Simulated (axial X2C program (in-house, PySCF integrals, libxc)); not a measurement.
# Relativistic diatomic calculation, with input and output: AtNa⁻

System: AtNa⁻, single determinant with Ω = 1/2. The distance is the PBE0 minimum at charge −1.
Method: expectation values, HF and Kohn-Sham, two-component X2C with atomic mean-field Coulomb and Gaunt terms, At dyall-acv3z, Na dyall-av3z (cores contracted) (axial X2C program (in-house, PySCF integrals, libxc)).

**Input**
```
{"zs": [85, 11], "q": -1, "bas": ["dyall-acv3z", "dyall-av3z"], "r0": 3.02, "levels": ["PBE0", "HF", "BHandHLYP", "r2SCAN", "B3LYP"], "nst": 3}
```

The line is the task of a batch: nuclear charges, charge, bases, the levels to run, a first guess of the distance and further settings. This report covers the levels named above. The log is that of the reference distance.

Hardware: 1 thread of Intel Xeon (Granite Rapids), 64 GiB of memory available, shared host.

The run was one of a batch that the task file lists, launched with:
```bash
python <driver script> task.json out
```

**Output**
```
two-component X2C + atomic mean field  PBE0
basis functions 240  fitting functions 1281  grid points 5087
iter        total energy     max residual
   1     -23047.126624690     8.88e+00
   2     -23047.219037622     3.88e-02
   3     -23047.219054198     7.64e-03
   4     -23047.219089045     2.75e-03
   5     -23047.219089453     2.89e-04
   6     -23047.219089762     2.04e-04
   7     -23047.219089792     1.97e-05
   8     -23047.219089804     6.58e-05
   9     -23047.219089807     6.55e-06
converged
one-electron -31779.43880120  Coulomb 9028.07774489  exact exchange -107.24629447  xc functional -328.43642614  nuclear repulsion 162.81036269  atomic mean-field constant -22.98567557
```

**Expectation values by level of theory**

| quantity | PBE0 | HF | BHandHLYP | r2SCAN | B3LYP |
| --- | --- | --- | --- | --- | --- |
| effective field for an electron dipole moment (GV/cm) | 6.90 | 4.80 | 7.43 | 8.78 | 7.40 |
| field gradient at the first nucleus (a.u.) | 2.24 | 1.49 | 2.00 | 1.91 | 2.16 |
| field gradient at the second nucleus (a.u.) | −0.166 | −0.187 | −0.176 | −0.170 | −0.169 |
| A∥/gI, first nucleus (MHz) | 365 | 246 | 400 | 364 | 419 |
| A∥/gI, second nucleus (MHz) | 248 | 202 | 282 | 269 | 293 |

Each column comes from one determinant, in a basis with contracted cores. The spread over the levels shows only part of the uncertainty.

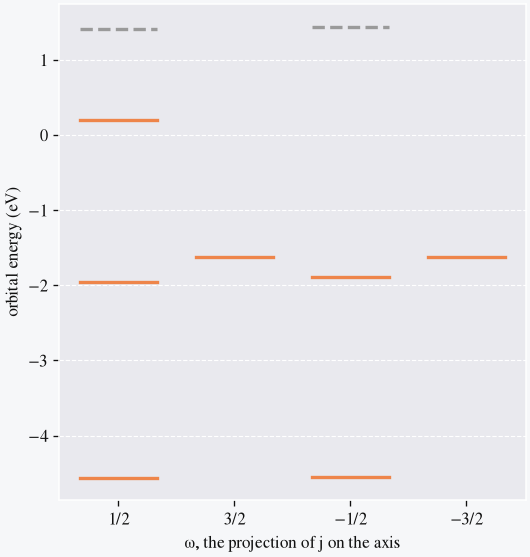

Figure 1. Orbital energies (PBE0) near the frontier at 3.04 Å, filled (solid) and empty (dashed). The highest filled spinor (1/2; 64 % Na s, 25 % Na p) lies at 0.20 eV, the lowest empty one (1/2; 77 % Na p, 21 % Na s) at 1.40 eV. A filled level above zero is held only by the finite basis .

**Key numbers**

```tsv
quantity	value
outcome	converged; a filled level lies above zero
wall time	6.2 s
peak memory	0.53 GiB
```

**Remarks**

The highest filled level (PBE0, up to 0.20 eV) lies above zero. That is common for anions, where the functional's self-interaction leaves the outer electrons unbound; only the finite basis holds them, so such levels depend on it.
